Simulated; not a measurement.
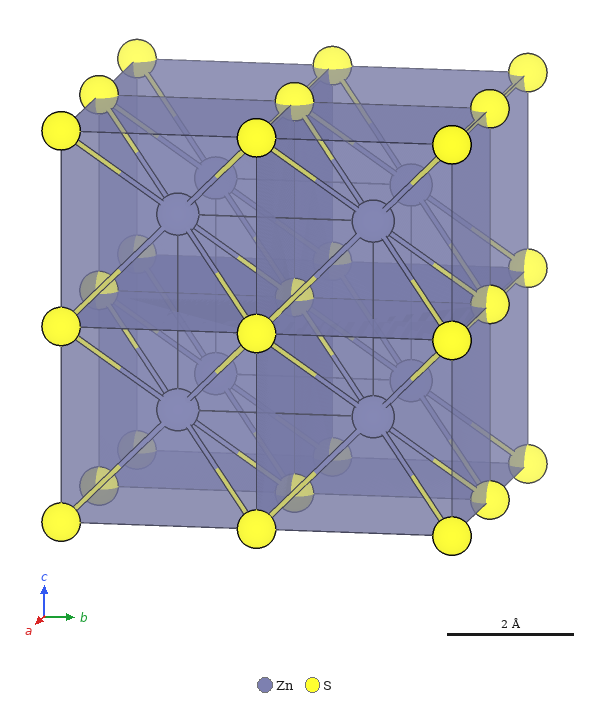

The input geometry (polyhedral view of the cell of the calculation, seen slightly off an axis; polyhedra are completed across the faces of the cell).

# ZnS: Wannier-function calculation

ZnS (Pm-3m, 2 atoms in the cell), computed with maximally localised Wannier functions of PBE bands, plane waves, PAW, no spin polarisation.

The structure was built on a prototype by a generator. The geometry comes from this level: r2SCAN. It belongs to a series of runs on one base structure; here: anion p.

Input file
```yaml
crystal:
  lattice:
    - [3.1792338589, 0.0, 0.0]
    - [0.0, 3.1792338589, 0.0]
    - [0.0, 0.0, 3.1792338589]
  atoms:
    - { symbol: Zn, position: [0.0, 0.0, 0.0] }
    - { symbol: S, position: [0.5, 0.5, 0.5] }
kpoints:
  mp_grid: { grid: [6, 6, 6] }
  band_path:
    path:
      - [[0.0, 0.0, 0.0], [-2.21370694904e-52, 0.5, -1.009640492989e-35], [0.5, 0.5, -3.028921478967e-35], [0.0, 0.0, 0.0], [0.5, 0.5, 0.5], [-2.21370694904e-52, 0.5, -1.009640492989e-35]]
      - [[0.5, 0.5, 0.5], [0.5, 0.5, -3.028921478967e-35]]
    npoints: 10
hamiltonian:
  xc: pbe
scf:
  occupations: { method: fermi_dirac, width: 0.02 }
  n_extra_bands: 6
output:
  forces: false
  stress: false
  eigenvalues: true
  wannier:
    kmesh: [6, 6, 6]
    projections: [{ species: S, l: p, shell: 3 }]
    minimise: true
    write_hr: true
    conv_tol: 1.0e-08
    max_iter: 3000
```

File wannier.win
```
! dft wannier90 interface
! projections by site (counted from 0) and shell: 1 3P
! states of the run's bands (counted from 1): combinations of 7-10
! their least projectability: 0.3377
num_bands = 3
num_wann  = 3
num_iter  = 2000
conv_tol = 1e-8
conv_window = 5
guiding_centres = true
write_hr = true

begin unit_cell_cart
Ang
             3.1792338589                      0.0                      0.0
                      0.0             3.1792338589                      0.0
                      0.0                      0.0             3.1792338589
end unit_cell_cart

begin atoms_frac
Zn                       0.0                      0.0                      0.0
S                        0.5                      0.5                      0.5
end atoms_frac

mp_grid = 6 6 6
```

Launched with:
```bash
dft run input.yaml --threads 4 --pin off --max-ram 3686MiB --backend cpu --events-out ev --progress --plain --runs-dir out
```

Output
```
scf.n_extra_bands = 6 over 9 filled bands (N_el = 18.0): the run solves 15 bands
Engine: dft, aarch64-unknown-linux-gnu
Pseudopotentials: kind: paw
Pseudopotential: Zn, paw, valence charge 12, recommended cutoff 420 eV (normal), Zn.paw
Pseudopotential: S, paw, valence charge 6, recommended cutoff 420 eV (normal), S.paw
Functional definition: PBE
  parameter kappa = 0.804
  parameter beta = 0.06672455060314922
  exchange = pbe_x(kappa = kappa, mu = beta*pi^2/3)
  correlation = pbe_c(beta = beta)
Crystal: 2 atoms, lattice volume = 32.134 Å³
Basis set: ecut = 420 eV, 619 PW (Γ)
Bands: 15, of which v1, the nominal top of the filled ones, is band 9 counted from 1 (8 counted from 0)
Symmetry: 48 space group operations
Space group: Pm-3m (ITA 221), of the structure as read, at distance tolerance 3.2e-5 Å
k-points: 20 of 216
Non-local potential: Zn, projectors of the file, l = 0: 2, l = 1: 2, l = 2: 3, l = 3: 1
Non-local potential: S, projectors of the file, l = 0: 2, l = 1: 2, l = 2: 2
PAW form: soft (Blöchl's): semilocal exchange-correlation on the pseudo side does not see the compensation charge
PAW one-centre angular grid: Zn, 590 points (default); XC on 64 Gauss nodes
PAW one-centre angular grid: S, 110 points (default); XC on 64 Gauss nodes
Initial density: superposition of atomic densities (neutral atoms: chi_scale 0, normalization atom), corrected by the library's trained network
Initial wavefunctions: pseudopotential atomic-orbital guess
Functional: x = pbe(κ = 0.804, μ = 0.2195149727645171), c = pbe(β = 0.06672455060314922)
SCF iter   1: F=—  HF=-4220.782112 eV  |F-HF|=—  |Δ(HF+E_count)|=         —  Δρ=1.92e-3  dr2=2.27e-3  ethr=1.77e-3  ⟨swp⟩=5.8  Hψ=1692  notcnv=0  defer=1
preconditioner: auto → none  [metal: Δε(μ)=0.024 eV  Ē_g=13.914 eV  σ=0.020 eV  W_gap=0.29  n_scr=6 (ndim 8)  ℏωp=27.8 eV  f_vac=0.000  D(μ)=4.41/eV (n_scr^D=80)  sad-step TF]
SCF iter   2: F=—  HF=-4220.782340 eV  |F-HF|=—  |Δ(HF+E_count)|=   2.28e-4  Δρ=1.80e-3  dr2=1.51e-3  ethr=1.26e-5  ⟨swp⟩=2.5  Hψ=646  notcnv=0  defer=19
SCF iter   3: F=—  HF=-4220.782227 eV  |F-HF|=—  |Δ(HF+E_count)|=   1.13e-4  Δρ=9.07e-4  dr2=5.46e-4  ethr=8.39e-6  ⟨swp⟩=1.1  Hψ=285  notcnv=0  defer=19
SCF iter   4: F=—  HF=-4220.782159 eV  |F-HF|=—  |Δ(HF+E_count)|=   6.75e-5  Δρ=1.64e-4  dr2=4.48e-6  ethr=3.03e-6  ⟨swp⟩=1.0  Hψ=275  notcnv=0  defer=19
SCF iter   5: F=—  HF=-4220.782165 eV  |F-HF|=—  |Δ(HF+E_count)|=   5.16e-6  Δρ=4.60e-5  dr2=4.16e-7  ethr=2.49e-8  ⟨swp⟩=2.0  Hψ=448  notcnv=0  defer=19
SCF iter   6: F=—  HF=-4220.782166 eV  |F-HF|=—  |Δ(HF+E_count)|=   8.92e-7  Δρ=2.92e-5  dr2=2.35e-7  ethr=5.56e-10  ⟨swp⟩=5.2  Hψ=1064  notcnv=0
SCF iter   7: F=-4220.782165 eV  HF=-4220.782166 eV  |F-HF|=1.17e-8  |Δ(HF+E_count)|=   4.13e-8  Δρ=6.16e-6  dr2=1.65e-8  ethr=5.56e-10  ⟨swp⟩=1.1  Hψ=787  notcnv=0
SCF 1 converged in 7 iterations: F = -4220.782165 eV  dr2 = 1.65e-8
  greatest PAW one-centre occupation: 0.986 electrons in one spin orbital (limit 2), on the Zn atom at site 0 (counted from 0), in its partial waves of l = 2
```

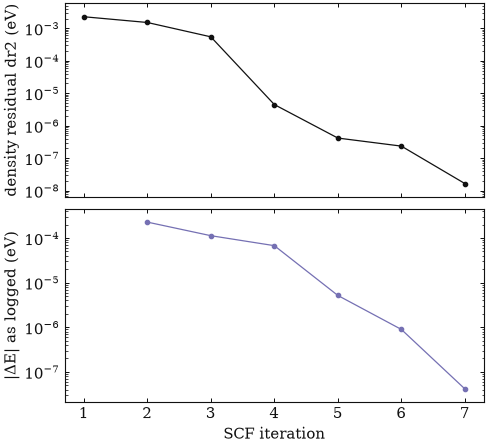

Convergence of the self-consistent field: density residual dr2 and size of the energy change against the SCF iteration. The residual falls at every step.

```
NSCF: frozen V_eff on 62 k-points
NSCF: frozen V_eff on 23 k-points
the Wannier pass solved 23 of the 216 points of its mesh, and has the states at the others by symmetry: states obtained by the crystal's operations at points that were solved too leave a residual of 1.59e-13 eV (read by the count's bands and the next), within 4.76e-6 eV
NSCF: frozen V_eff on 23 k-points
the Wannier pass solved 23 of the 216 points of its mesh, and has the states at the others by symmetry: states obtained by the crystal's operations at points that were solved too leave a residual of 2.18e-13 eV (read by the count's bands and the next), within 4.76e-6 eV
SCF converged after 7 iterations
Free energy (F): -4220.782165 eV
Harris-Foulkes:  -4220.782166 eV  (|F-HF|=1.17e-8)
Internal energy: -4220.776754 eV  (E = F + TS)
E sigma→0 (E₀):  -4220.779460 eV
Entropy (-TS):   -0.005411 eV (-2.706 meV/atom)
Fermi energy:    9.424796 eV
--- Per-component energies (eV) ---
  E_band       = 54.919425
  E_kinetic    = 236.841455
  E_local      = -1759.417035  (includes V_loc(G=0)·N_el)
  E_nonlocal   = 645.654922
  E_hartree    = 738.225262
  E_xc         = -233.011586
  E_vxc        = -137.789736  (∫ρ·V_xc dr)
  E_paw        = -2430.968726  (= ΣΔE_a)
  E_vpaw       = -406.821610  (= ΣTr[D̂ρ^β])
  E_aug_tail   = -0.000350  (compensation charges beyond the density's cutoff)
  E_ewald      = -1418.100696
  E_smearing   = -0.005411  (= −TS)
  E_closure    = -0.000000  (closes the sum)
  Σ components = -4220.782165   (vs F -4220.782165, Δ=0.00e0)
--- Band table (eV; the first three rows and the last of 20) ---
  k-point 0: bands = ["-5.2244", "2.2220", "2.2220", "2.6250", "2.6250", "2.6250", "8.0074", "8.0074", "8.0074", "8.8234", "15.4100", "15.4100", "21.5976", "21.5976", "21.5976"]
  k-point 1: bands = ["-4.9449", "2.2366", "2.2388", "2.5627", "2.5627", "2.6301", "5.6546", "8.3041", "8.3041", "10.4232", "15.6636", "16.5842", "19.7476", "19.7476", "20.7060"]
  k-point 2: bands = ["-4.2444", "1.9349", "2.2725", "2.4469", "2.4469", "2.6405", "3.6015", "8.9854", "8.9854", "11.8501", "15.9341", "16.3309", "17.4604", "17.4604", "22.6798"]
  k-point 19: bands = ["-1.6435", "1.8611", "1.8611", "1.8611", "2.7699", "2.7699", "6.6855", "6.6855", "6.6855", "10.5946", "10.5946", "10.5946", "11.6415", "27.9700", "27.9700"]
Wannier search: line search 1 of at most 3000: gauge-dependent spread (as the search counts it) 0.0517361 Å², largest recent change 9.5e-4 Å² and fall left 1.5e-7 Å² against conv_tol 1.0e-8 Å², 0 stops escaped
```

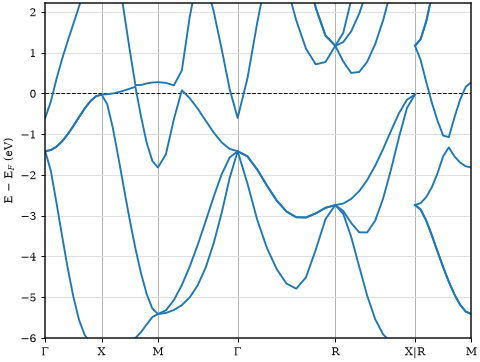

Band structure along Γ–X–M–Γ–R–X|R–M, with energies from the Fermi level. Bands cross the Fermi level: a metal at this level of theory.

Summary

| quantity | value |
| --- | --- |
| outcome | converged |
| space group (tolerance 0.01 Å) | Pm-3m (221) |
| electrons treated | 18 |
| free energy | −4220.7822 eV |
| total spread of the Wannier functions | 9.711 Å² |
| Fermi energy | 9.425 eV |
| band gap | none (metallic) |
| hardware | 4 threads of Arm Neoverse V1, 24 GiB of memory available, shared host |
| wall time | 1 s (CPU time 3.3 s) |
| peak memory | 0.29 GiB |
